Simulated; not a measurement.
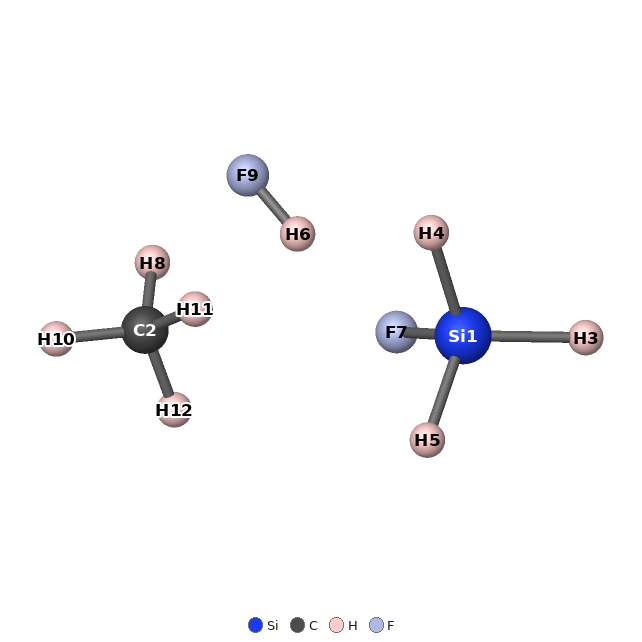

Sticks follow a distance rule. Harmonic vibrations computed with RKS PBE0-D4/def2-TZVP at a stationary point of the same level.

### Minimum or transition state?

A minimum: no imaginary frequency, and the lowest mode lies at 27 cm⁻¹.

### List the wavenumbers.

30 modes: 27, 43, 50, 64, 70, 77, 96, 113, 172, 473, 505, 715, 720, 835, 952, 955, 974, 1322, 1332, 1334, 1553, 1555, 2259, 2274, 2279, 3042, 3158, 3163, 3172, 3976 cm⁻¹.

Cost: the PBE0-D4/def2-TZVP vibrational analysis behind this (12 atoms in its input) took 1.9 min on 4 threads (processor not recorded). The program was a development build.
